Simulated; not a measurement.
# YSnSbC2: a trial structure relaxed, part 3 of 4

Where does this trial cell of YSnSbC2 go when cell and atoms are let free?

DFT PBE, scalar-relativistic, plane waves, PAW.

**4. A further run, with the input changed**

input.yaml reads:

```yaml
crystal:
  lattice:
    - [4.3485807967, 0.0, 0.0]
    - [0.0, 4.3485807967, 0.0]
    - [0.0, 0.0, 5.8643515075]
  atoms:
    - { symbol: "Y", position: [0.5, 0.5, 0.5] }
    - { symbol: Sn, position: [0.0, 0.0, 0.0] }
    - { symbol: Sb, position: [0.0, 0.0, 0.5] }
    - { symbol: C, position: [0.5, 0.0, 0.0] }
    - { symbol: C, position: [0.0, 0.5, 0.0] }
basis:
  ecutwfc: 420
kpoints:
  mp_grid: { grid: [8, 8, 8] }
hamiltonian:
  xc: pbe
scf:
  occupations: { method: gaussian, width: 0.1 }
  convergence: { dr2_threshold: 1.0e-20 }
  max_iter: 80
output:
  forces: true
  eigenvalues: true
  stress: true
```

Run with:

```
$ dft run input.yaml --threads 1 --pin off --max-ram 2048MiB --backend cpu --events-out ev --progress --plain --runs-dir out
```

What it wrote, cut to the lines that bear on the results:

```text
Warning: RAYON_NUM_THREADS=1 ignored (pool sized by the plan → 1); use --threads N
[...]
Pseudopotentials: kind: paw
Pseudopotential: Y, paw, valence charge 11, recommended cutoff 420 eV (normal), Y.paw
Pseudopotential: Sn, paw, valence charge 14, recommended cutoff 420 eV (normal), Sn.paw
Pseudopotential: Sb, paw, valence charge 15, recommended cutoff 420 eV (normal), Sb.paw
Pseudopotential: C, paw, valence charge 4, recommended cutoff 420 eV (normal), C.paw
[...]
  atom   2  Sn     0.00000000     0.00000000     0.00000000
  atom   3  Sb     0.00000000     0.00000000     0.00000000
  atom   4  C     -0.00000000    -0.00000000     0.00000000
  atom   5  C      0.00000000    -0.00000000     0.00000000
[...]
--- Stress (GPa, compression-positive) ---
       -0.004769       0.000000       0.000000
        0.000000      -0.004769       0.000000
        0.000000       0.000000       0.033935
  P = ⅓ Tr σ = 0.0081 GPa (0.081 kbar)
--- Band table (eV; the first three rows and the last of 75) ---
[...]
```

Wall time 20 s (1 thread of Arm Neoverse V2, shared host); peak memory 0.49 GiB.

**5. Checking the result**

This run ends as converged. Convergence says nothing about whether the input makes sense.

In the input, scf.convergence.dr2_threshold is 1.0e-20. The risk: threshold needlessly tight. Here it did no harm, as the sound run's energy shows (within 1 meV an atom).

To undo it: delete scf.convergence.dr2_threshold (the default then holds).

| run | ending | energy change | pressure (GPa) | gap (eV) | force (eV/Å) | cycles | time |
| --- | --- | --- | --- | --- | --- | --- | --- |
| step 3 | converged | 0 | 0.0 | 0.00 | 0.00 | - | 2.8 min |
| altered | converged | 0.0 meV/atom | 0.0 | 0.00 | 0.00 | 19 | 20 s |

The changed convergence setting doesn't alter the result here (within 0.5 meV/atom).

**6. Relaxing again on a mesh for the new cell**

input.yaml reads:

```yaml
crystal:
  lattice:
    - [4.3485807967, 0.0, 0.0]
    - [0.0, 4.3485807967, 0.0]
    - [0.0, 0.0, 5.8643515075]
  atoms:
    - { symbol: "Y", position: [0.5, 0.5, 0.5] }
    - { symbol: Sn, position: [0.0, 0.0, 0.0] }
    - { symbol: Sb, position: [0.0, 0.0, 0.5] }
    - { symbol: C, position: [0.5, 0.0, 0.0] }
    - { symbol: C, position: [0.0, 0.5, 0.0] }
basis:
  ecutwfc: 420
kpoints:
  mp_grid: { grid: [10, 10, 6] }
hamiltonian:
  xc: pbe
scf:
  occupations: { method: gaussian, width: 0.1 }
output:
  forces: true
  stress: true
  eigenvalues: true
  write_density: true
  write_potential: true
  elf: true
  volumetric_format: npy
relax:
  adjacent_minimum: "off"
  f_tol: 0.01
  max_steps: 80
  cell: { stress_tol: 0.05 }
```

Run with:

```
$ dft run input.yaml --threads 1 --pin off --max-ram 2048MiB --backend cpu --events-out ev --progress --plain --runs-dir out
```

What it wrote:

```text
Warning: RAYON_NUM_THREADS=1 ignored (pool sized by the plan → 1); use --threads N
Engine: dft, aarch64-unknown-linux-gnu
Pseudopotentials: kind: paw
Pseudopotential: Y, paw, valence charge 11, recommended cutoff 420 eV (normal), Y.paw
Pseudopotential: Sn, paw, valence charge 14, recommended cutoff 420 eV (normal), Sn.paw
Pseudopotential: Sb, paw, valence charge 15, recommended cutoff 420 eV (normal), Sb.paw
Pseudopotential: C, paw, valence charge 4, recommended cutoff 420 eV (normal), C.paw
Functional definition: PBE
  parameter kappa = 0.804
  parameter beta = 0.06672455060314922
  exchange = pbe_x(kappa = kappa, mu = beta*pi^2/3)
  correlation = pbe_c(beta = beta)
Crystal: 5 atoms, lattice volume = 110.896 Å³
Basis set: ecut = 420 eV, 2163 PW (Γ), exchange–correlation on 60×60×80 points (8 copies of the dense FFT grid, shifted against one another)
Bands: 29, of which v1, the nominal top of the filled ones, is band 24 counted from 1 (23 counted from 0)
Symmetry: 16 space group operations
Space group: P4/mmm (ITA 123), of the structure as read, at distance tolerance 4.8e-5 Å
k-points: 84 of 600
Non-local potential: Y, projectors of the file, l = 0: 3, l = 1: 2, l = 2: 2, l = 3: 1
Non-local potential: Sn, projectors of the file, l = 0: 2, l = 1: 2, l = 2: 2, l = 3: 2
Non-local potential: Sb, projectors of the file, l = 0: 2, l = 1: 2, l = 2: 2, l = 3: 2
Non-local potential: C, projectors of the file, l = 0: 2, l = 1: 2, l = 2: 1
PAW form: soft (Blöchl's): semilocal exchange-correlation on the pseudo side does not see the compensation charge
PAW one-centre angular grid: Y, 590 points (default); XC on 64 Gauss nodes
PAW one-centre angular grid: Sn, 590 points (default); XC on 64 Gauss nodes
PAW one-centre angular grid: Sb, 590 points (default); XC on 64 Gauss nodes
PAW one-centre angular grid: C, 110 points (default); XC on 64 Gauss nodes
Initial density: superposition of atomic densities (neutral atoms: chi_scale 0, normalization atom), corrected by the library's trained network
Initial wavefunctions: pseudopotential atomic-orbital guess
Functional: x = pbe(κ = 0.804, μ = 0.2195149727645171), c = pbe(β = 0.06672455060314922)
SCF iter   1: F=—  HF=-16851.432123 eV  |F-HF|=—  |Δ(HF+E_count)|=         —  Δρ=7.61e-3  dr2=4.39e-2  ethr=1.77e-3  ⟨swp⟩=6.0  Hψ=10480  notcnv=0
preconditioner: auto → Kerker (q_TF=auto, 2.373 Å⁻¹)  [metal: Δε(μ)=0.013 eV  Ē_g=6.212 eV  σ=0.100 eV  W_gap=0.07  n_scr=28 (ndim 8)  ℏωp=15.8 eV  f_vac=0.000  D(μ)=3.63/eV (n_scr^D=28)]
SCF iter   2: F=—  HF=-16851.428271 eV  |F-HF|=—  |Δ(HF+E_count)|=   3.85e-3  Δρ=4.01e-3  dr2=1.38e-2  ethr=9.14e-5  ⟨swp⟩=1.4  Hψ=3183  notcnv=0
SCF iter   3: F=—  HF=-16851.426781 eV  |F-HF|=—  |Δ(HF+E_count)|=   1.49e-3  Δρ=5.06e-4  dr2=3.35e-4  ethr=2.88e-5  ⟨swp⟩=2.0  Hψ=3137  notcnv=0  defer=2
SCF iter   4: F=—  HF=-16851.426846 eV  |F-HF|=—  |Δ(HF+E_count)|=   6.56e-5  Δρ=1.50e-4  dr2=5.21e-5  ethr=6.98e-7  ⟨swp⟩=2.5  Hψ=3422  notcnv=0  defer=2
SCF iter   5: F=—  HF=-16851.426892 eV  |F-HF|=—  |Δ(HF+E_count)|=   4.60e-5  Δρ=4.05e-5  dr2=5.43e-6  ethr=1.09e-7  ⟨swp⟩=2.4  Hψ=3693  notcnv=0  defer=2
SCF iter   6: F=—  HF=-16851.426892 eV  |F-HF|=—  |Δ(HF+E_count)|=   6.16e-8  Δρ=1.73e-5  dr2=8.50e-7  ethr=1.13e-8  ⟨swp⟩=2.5  Hψ=3325  notcnv=0  defer=2
SCF iter   7: F=-16851.426893 eV  HF=-16851.426893 eV  |F-HF|=9.08e-9  |Δ(HF+E_count)|=   8.92e-8  Δρ=5.51e-6  dr2=6.69e-8  ethr=2.08e-10  ⟨swp⟩=9.0  Hψ=17904  notcnv=0
SCF 1 converged in 7 iterations: F = -16851.426893 eV  dr2 = 6.69e-8
relax step   1: F+E_penalty+E_count = -16851.42689252 eV  Δ(F+E_penalty+E_count) = +0.000e0 eV  max|allowed force component| = 4.935e-30 eV/Å  Δτ_max = 0.0000 Å  P = +0.192 GPa  Ω = 110.896 Å³  (7 SCF iters, dr2 threshold 1.00e-7 eV, accepted)
Crystal: 5 atoms, lattice volume = 111.360 Å³
Basis set: ecut = 420 eV, 2179 PW (Γ), exchange–correlation on 60×60×80 points (8 copies of the dense FFT grid, shifted against one another)
Initial density: handed on by an earlier stage of this run
Initial wavefunctions: those handed on with the density
iter 1 solved again at ethr=2.02e-7 eV; its pass at ethr=3.10e-3 eV (dr2=9.69e-5 eV) is discarded
SCF iter   1: F=—  HF=-16851.426691 eV  |F-HF|=—  |Δ(HF+E_count)|=         —  Δρ=2.42e-4  dr2=1.07e-4  ethr=2.02e-7  ⟨swp⟩=3.0  Hψ=13580  notcnv=0
preconditioner: auto → Kerker (q_TF=auto, 2.371 Å⁻¹)  [metal: Δε(μ)=0.007 eV  Ē_g=6.218 eV  σ=0.100 eV  W_gap=0.04  n_scr=28 (ndim 8)  ℏωp=15.7 eV  f_vac=0.000  D(μ)=3.77/eV (n_scr^D=28)]
SCF iter   2: F=—  HF=-16851.426672 eV  |F-HF|=—  |Δ(HF+E_count)|=   1.95e-5  Δρ=1.24e-4  dr2=3.13e-5  ethr=2.02e-7  ⟨swp⟩=1.8  Hψ=2629  notcnv=0
SCF iter   3: F=—  HF=-16851.426710 eV  |F-HF|=—  |Δ(HF+E_count)|=   3.84e-5  Δρ=2.43e-5  dr2=2.23e-6  ethr=6.51e-8  ⟨swp⟩=2.0  Hψ=3238  notcnv=0
SCF iter   4: F=—  HF=-16851.426710 eV  |F-HF|=—  |Δ(HF+E_count)|=   2.08e-7  Δρ=6.16e-6  dr2=1.53e-7  ethr=4.65e-9  ⟨swp⟩=2.0  Hψ=2911  notcnv=0
iter 5 did not close the SCF: its close was put off for the readings that it lacked (scf_convergence_deferred on its scf_iter line)
SCF iter   5: F=-16851.426710 eV  HF=-16851.426710 eV  |F-HF|=7.55e-9  |Δ(HF+E_count)|=   7.49e-9  Δρ=2.44e-6  dr2=1.83e-8  ethr=3.18e-10  ⟨swp⟩=2.0  Hψ=3207  notcnv=0
SCF iter   6: F=-16851.426710 eV  HF=-16851.426710 eV  |F-HF|=6.73e-10  |Δ(HF+E_count)|=   1.43e-9  Δρ=1.05e-6  dr2=2.96e-9  ethr=3.80e-11  ⟨swp⟩=6.0  Hψ=14995  notcnv=0
the search or the solves at the SCF's close seem to have found levels that the self-consistency loop had missed (the run counts 1). By its estimate they hold under 1e-12 electrons; where the run keeps them, the occupations were computed again with them
SCF 2 converged in 6 iterations: F = -16851.426710 eV  dr2 = 2.96e-9
relax step   2: F+E_penalty+E_count = -16851.42671006 eV  Δ(F+E_penalty+E_count) = +1.825e-4 eV  max|allowed force component| = 1.957e-29 eV/Å  Δτ_max = 0.0000 Å  P = -0.075 GPa  Ω = 111.360 Å³  energy of the carried Pulay correction = -3.461e-4 eV  (6 SCF iters, dr2 threshold 9.49e-8 eV, accepted)
Crystal: 5 atoms, lattice volume = 111.227 Å³
iter 1 solved again at ethr=1.62e-8 eV; its pass at ethr=3.10e-3 eV (dr2=7.80e-6 eV) is discarded
SCF iter   1: F=—  HF=-16851.426795 eV  |F-HF|=—  |Δ(HF+E_count)|=         —  Δρ=6.91e-5  dr2=8.63e-6  ethr=1.62e-8  ⟨swp⟩=3.0  Hψ=13619  notcnv=0
preconditioner: auto → Kerker (q_TF=auto, 2.372 Å⁻¹)  [metal: Δε(μ)=0.006 eV  Ē_g=6.219 eV  σ=0.100 eV  W_gap=0.04  n_scr=28 (ndim 8)  ℏωp=15.7 eV  f_vac=0.000  D(μ)=3.78/eV (n_scr^D=28)]
SCF iter   2: F=—  HF=-16851.426841 eV  |F-HF|=—  |Δ(HF+E_count)|=   4.54e-5  Δρ=3.49e-5  dr2=2.45e-6  ethr=1.62e-8  ⟨swp⟩=2.0  Hψ=2821  notcnv=0
SCF iter   3: F=—  HF=-16851.426840 eV  |F-HF|=—  |Δ(HF+E_count)|=   5.99e-7  Δρ=6.97e-6  dr2=1.74e-7  ethr=5.10e-9  ⟨swp⟩=2.0  Hψ=3233  notcnv=0
iter 4 did not close the SCF: its close was put off for the readings that it lacked (scf_convergence_deferred on its scf_iter line)
SCF iter   4: F=-16851.426840 eV  HF=-16851.426840 eV  |F-HF|=6.99e-9  |Δ(HF+E_count)|=   1.49e-8  Δρ=1.76e-6  dr2=1.31e-8  ethr=3.63e-10  ⟨swp⟩=2.0  Hψ=2999  notcnv=0
iter 5 did not close the SCF: its close was put off for the readings that it lacked (scf_convergence_deferred on its scf_iter line)
SCF iter   5: F=-16851.426840 eV  HF=-16851.426840 eV  |F-HF|=7.82e-10  |Δ(HF+E_count)|=  6.51e-10  Δρ=7.70e-7  dr2=1.88e-9  ethr=2.72e-11  ⟨swp⟩=2.4  Hψ=3668  notcnv=0
SCF iter   6: F=-16851.426840 eV  HF=-16851.426840 eV  |F-HF|=4.73e-11  |Δ(HF+E_count)|=  1.71e-10  Δρ=3.16e-7  dr2=2.53e-10  ethr=3.91e-12  ⟨swp⟩=5.4  Hψ=13486  notcnv=0
SCF 3 converged in 6 iterations: F = -16851.426840 eV  dr2 = 2.53e-10
relax step   3: F+E_penalty+E_count = -16851.42684010 eV  Δ(F+E_penalty+E_count) = -1.300e-4 eV  max|allowed force component| = 6.184e-28 eV/Å  Δτ_max = 0.0000 Å  P = -0.000 GPa  Ω = 111.227 Å³  energy of the carried Pulay correction = -2.475e-4 eV  (6 SCF iters, dr2 threshold 1.43e-8 eV, accepted)
Initial wavefunctions: pseudopotential atomic-orbital guess (no wavefunctions were taken with the density)
iter 1 solved again at ethr=6.81e-8 eV; its pass at ethr=3.10e-3 eV (dr2=3.27e-5 eV) is discarded
SCF iter   1: F=—  HF=-16851.427042 eV  |F-HF|=—  |Δ(HF+E_count)|=         —  Δρ=7.55e-6  dr2=1.70e-8  ethr=6.81e-8  ⟨swp⟩=4.0  Hψ=17917  notcnv=0
preconditioner: auto → Kerker (q_TF=auto, 2.372 Å⁻¹)  [metal: Δε(μ)=0.007 eV  Ē_g=6.220 eV  σ=0.100 eV  W_gap=0.04  n_scr=28 (ndim 8)  ℏωp=15.7 eV  f_vac=0.000  D(μ)=3.78/eV (n_scr^D=28)]
SCF iter   2: F=—  HF=-16851.427089 eV  |F-HF|=—  |Δ(HF+E_count)|=   4.68e-5  Δρ=3.53e-6  dr2=2.42e-9  ethr=3.53e-11  ⟨swp⟩=3.0  Hψ=5139  notcnv=0
SCF iter   3: F=—  HF=-16851.427089 eV  |F-HF|=—  |Δ(HF+E_count)|=   1.45e-8  Δρ=1.13e-6  dr2=3.29e-10  ethr=5.05e-12  ⟨swp⟩=2.0  Hψ=3280  notcnv=0
iter 4 did not close the SCF: its close was put off for the readings that it lacked (scf_convergence_deferred on its scf_iter line)
SCF iter   4: F=-16851.427089 eV  HF=-16851.427089 eV  |F-HF|=7.28e-12  |Δ(HF+E_count)|=   1.39e-9  Δρ=1.23e-7  dr2=3.30e-11  ethr=1.00e-12  ⟨swp⟩=2.0  Hψ=3278  notcnv=0
iter 5 did not close the SCF: its close was put off for the readings that it lacked (scf_convergence_deferred on its scf_iter line)
SCF iter   5: F=-16851.427089 eV  HF=-16851.427089 eV  |F-HF|=0.00e0  |Δ(HF+E_count)|=    0.00e0  Δρ=5.66e-8  dr2=6.58e-12  ethr=1.00e-12  ⟨swp⟩=1.0  Hψ=2436  notcnv=0
iter 6 did not close the SCF: its close was put off for the readings that it lacked (scf_convergence_deferred on its scf_iter line)
SCF iter   6: F=-16851.427089 eV  HF=-16851.427089 eV  |F-HF|=0.00e0  |Δ(HF+E_count)|=    0.00e0  Δρ=2.18e-8  dr2=1.09e-12  ethr=1.00e-12  ⟨swp⟩=1.0  Hψ=2436  notcnv=0
iter 7 did not close the SCF: its close was put off for the readings that it lacked (scf_convergence_deferred on its scf_iter line)
SCF iter   7: F=-16851.427089 eV  HF=-16851.427089 eV  |F-HF|=3.64e-12  |Δ(HF+E_count)|=    0.00e0  Δρ=6.66e-9  dr2=1.28e-13  ethr=1.00e-12  ⟨swp⟩=1.0  Hψ=2436  notcnv=0
SCF iter   8: F=-16851.427089 eV  HF=-16851.427089 eV  |F-HF|=3.64e-12  |Δ(HF+E_count)|=  3.64e-12  Δρ=2.02e-9  dr2=1.01e-14  ethr=1.00e-12  ⟨swp⟩=3.2  Hψ=8641  notcnv=0
SCF 4 converged in 8 iterations: F = -16851.427089 eV  dr2 = 1.01e-14
relax step   4: F+E_penalty+E_count = -16851.42708880 eV  Δ(F+E_penalty+E_count) = -2.487e-4 eV  max|allowed force component| = 6.388e-28 eV/Å  Δτ_max = 0.0000 Å  P = +0.002 GPa  Ω = 111.227 Å³  stress off target by 1.80e-3 GPa  SCF on the basis re-selected at this cell (its energy is not comparable with the rows above)  (8 SCF iters)
basis re-selected at this cell: Δ(F+E_penalty+E_count) = -2.487e-4 eV, ΔP = +0.002 GPa vs the last step (what re-selecting the basis moved, of the pressure what is left beyond the Pulay correction that the steps carried, after the strain that the cell walked since its last selection, with what the two solves' SCF thresholds leave and, on support functions, any second-order correction that the steps lacked; it is no measure of the basis error at this ecutwfc). This SCF's stress stands 1.80e-3 GPa from its target on what of the cell is left free (relax.cell.stress_tol is 5.00e-2 GPa) and its largest allowed force component is 6.39e-28 eV/Å (relax.f_tol is 1.00e-2 eV/Å): within both
SCF converged after 8 iterations
Free energy (F): -16851.427089 eV
Harris-Foulkes:  -16851.427089 eV  (|F-HF|=3.64e-12)
Internal energy: -16851.408177 eV  (E = F + TS)
E sigma→0 (E₀):  -16851.417633 eV
Entropy (-TS):   -0.018912 eV (-3.782 meV/atom)
Fermi energy:    8.765017 eV
--- Per-component energies (eV) ---
  E_band       = -398.211105
  E_kinetic    = 857.534932
  E_local      = -3601.647122  (includes V_loc(G=0)·N_el)
  E_nonlocal   = 438.180872
  E_hartree    = 1666.262218
  E_xc         = -783.330201
  E_vxc        = -501.526607  (∫ρ·V_xc dr)
  E_paw        = -11739.434703  (= ΣΔE_a)
  E_vpaw       = -923.277621  (= ΣTr[D̂ρ^β])
  E_aug_tail   = 0.000007  (compensation charges beyond the density's cutoff)
  E_ewald      = -3688.974179
  E_smearing   = -0.018912  (= −TS)
  E_closure    = 0.000000  (closes the sum)
  Σ components = -16851.427089   (vs F -16851.427089, Δ=0.00e0)
--- Forces (eV/Å), atoms counted from 1 ---
  atom   1  Y     -0.00000000    -0.00000000     0.00000000
  atom   2  Sn     0.00000000     0.00000000     0.00000000
  atom   3  Sb    -0.00000000     0.00000000     0.00000000
  atom   4  C      0.00000000    -0.00000000    -0.00000000
  atom   5  C      0.00000000     0.00000000     0.00000000
  max |Σ_I F_I| component: 8.27e-28 eV/Å
--- Stress (GPa, compression-positive) ---
        0.001803      -0.000000      -0.000000
       -0.000000       0.001803      -0.000000
       -0.000000      -0.000000       0.001629
  P = ⅓ Tr σ = 0.0017 GPa (0.017 kbar)
--- Band table (eV; the first three rows and the last of 84) ---
  k-point 0: bands = ["-34.8019", "-19.7409", "-19.6642", "-19.6642", "-19.5858", "-19.5522", "-14.8175", "-14.6932", "-14.6932", "-12.6333", "-12.5625", "-12.4569", "-12.4569", "-12.3073", "-3.6027", "-0.1798", "1.0932", "3.9166", "4.4987", "4.4987", "8.0791", "8.7620", "8.7620", "8.8166", "8.8489", "9.4189", "9.4189", "9.8776", "10.4387"]
  k-point 1: bands = ["-34.8019", "-19.7401", "-19.6641", "-19.6641", "-19.5858", "-19.5522", "-14.8178", "-14.6932", "-14.6932", "-12.6345", "-12.5625", "-12.4572", "-12.4572", "-12.3073", "-3.5429", "-0.4335", "1.0968", "4.3396", "4.5147", "4.5147", "8.0033", "8.2854", "8.6631", "8.6631", "9.3594", "9.3594", "9.4606", "9.5586", "10.4411"]
  k-point 2: bands = ["-34.8019", "-19.7384", "-19.6640", "-19.6640", "-19.5858", "-19.5522", "-14.8184", "-14.6932", "-14.6932", "-12.6369", "-12.5625", "-12.4578", "-12.4578", "-12.3073", "-3.4048", "-0.8895", "1.1040", "4.5474", "4.5474", "5.3021", "7.4141", "7.9202", "8.4827", "8.4827", "9.2775", "9.2775", "9.7488", "9.9982", "10.4460"]
  k-point 83: bands = ["-34.7988", "-19.7362", "-19.6649", "-19.6649", "-19.5845", "-19.5453", "-14.8109", "-14.7344", "-14.7344", "-12.6194", "-12.5117", "-12.4661", "-12.4661", "-12.3243", "-1.0439", "-1.0439", "-0.4148", "-0.1576", "5.9162", "5.9162", "6.2952", "8.9364", "9.4431", "9.4431", "9.7461", "10.0981", "10.0981", "10.3969", "10.5340"]
--- Relaxed structure (3 steps of the walk, 3 accepted, 1 SCFs on fresh bases) ---
  F+E_penalty+E_count = -16851.42708880 eV   max|allowed force component| = 6.388e-28 eV/Å   (the final SCF, on the basis selected at the relaxed cell)
  cell:  # Å, volume = 111.2274 Å³
    - [4.351509488737218, 0.0, 0.0]
    - [0.0, 4.351509488737218, 0.0]
    - [0.0, 0.0, 5.873970912202669]
  atoms:
    - { symbol: Y, position: [0.5, 0.5, 0.5000000000000001] }
    - { symbol: Sn, position: [1.4728885453625402e-36, 1.724958941058905e-38, 0.0] }
    - { symbol: Sb, position: [-5.186703182224132e-37, -6.916730562874788e-38, 0.5000000000000001] }
    - { symbol: C, position: [0.5, 1.7418537396980715e-38, 0.0] }
    - { symbol: C, position: [-1.4722127534169736e-36, 0.5, 0.0] }
```

It took 62 s on 1 thread of Arm Neoverse V2, shared host; peak memory 0.54 GiB.

Step by step:

| step | E - E(step 1) (eV/cell) | largest force component (eV/Å) | pressure (GPa) | volume (Å³) |
| --- | --- | --- | --- | --- |
| 1 | 0.0000 | 0.0000 | 0.19 | 110.90 |
| 2 | 0.0002 | 0.0000 | -0.08 | 111.36 |
| 3 | 0.0001 | 0.0000 | 0.00 | 111.23 |
| 4 | -0.0002 | 0.0000 | 0.00 | 111.23 |

Step 1 is the start. Step 4 repeats the geometry before it on a plane-wave basis chosen anew for that cell, so its energy need not be comparable with the rows above.

|  | before | after | change |
| --- | --- | --- | --- |
| a (Å) | 4.349 | 4.352 | +0.1 % |
| b (Å) | 4.349 | 4.352 | +0.1 % |
| c (Å) | 5.864 | 5.874 | +0.2 % |
| volume (Å³/atom) | 22.18 | 22.25 | +0.3 % |
| shortest distance (Å) | 2.174 | 2.176 | +0.1 % |
| space group (0.01 Å) | P4/mmm | P4/mmm | same |

The run keeps the 16 symmetry operations of the start, so it could not have lowered the symmetry.

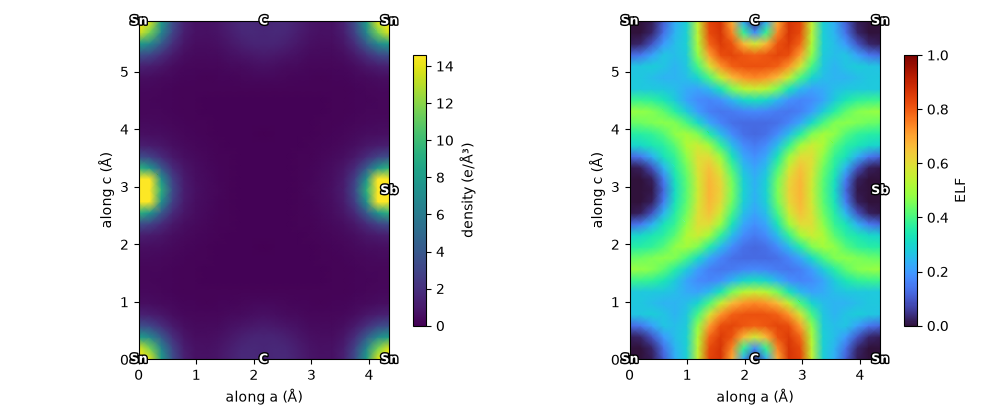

Density (left) and ELF (right) in a lattice plane of the grid's cell (edges 4.35 and 5.87 Å, at 0.000 of the third edge), which holds Sn and Sb and C. Only atoms in the plane are labelled; the density scale stops at 14.59 e/Å³. Both are smooth fields of the valence electrons: close to the nuclei they are not physical.

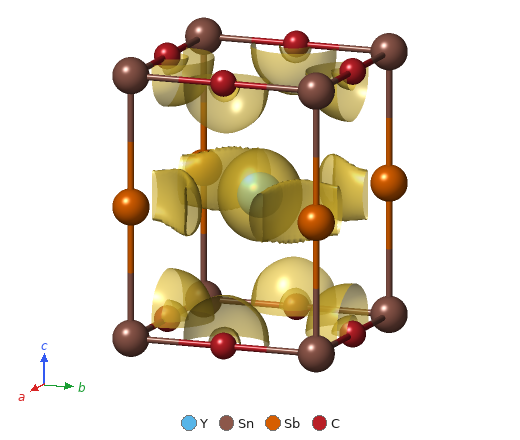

Surface of ELF = 0.62, drawn in one cell.

The highest ELF values outside the cores: 0.87 in the shell around C, 0.6 Å from C; 0.68 beside Sb, off the lines to its neighbours, 1.4 Å from Sb; 0.48 on the Sb–Sn line, 1.4 Å from Sb.

[end of part 3 of 4]
